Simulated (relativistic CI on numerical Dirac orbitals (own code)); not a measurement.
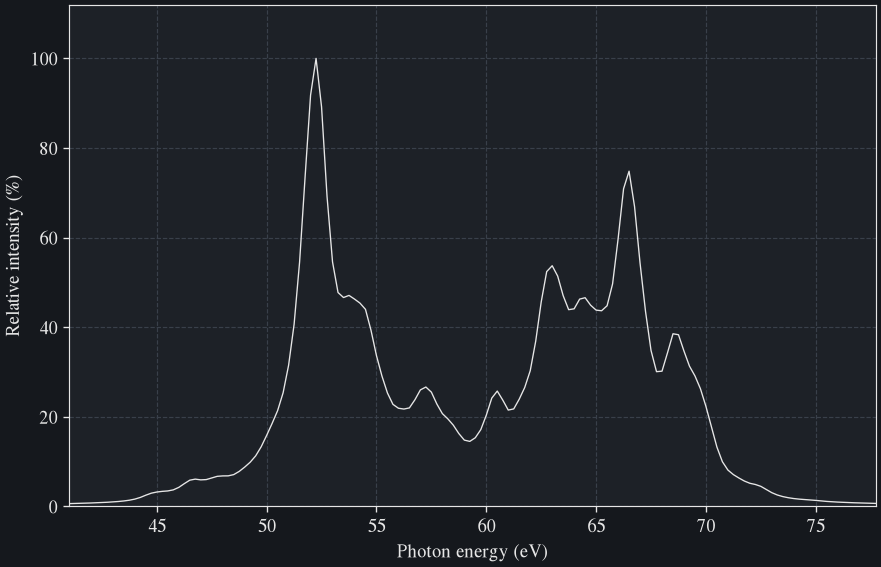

O₂,₃ X-ray absorption of Os⁶⁺, [Xe] 4f¹⁴ 5d², in a field of Td symmetry with 10Dq = −21,200 cm⁻¹. Multiplet model: relativistic Dirac–Coulomb–Breit theory, one configuration a step, Slater integrals scaled by 0.8, 300 K, Voigt broadening (Lorentzian 1 eV, Gaussian 0.3 eV full widths), computed with a radial Dirac CI code.

> Describe the spectrum.

The main maxima lie at 52.2 eV (100), 57.2 eV (27), 60.5 eV (26), 63.0 eV (54), 64.4 eV (47), 66.5 eV (75) and 68.6 eV (39), heights in % of the largest; the centroid is at 59.8 eV. The ground state has S = 0.99.

Known limits: free-ion energies, so absolute edge positions are off by a few eV from solids; core and valence shell share one n, so the strongest features autoionise and are far broader and can lie several eV off in experiment.
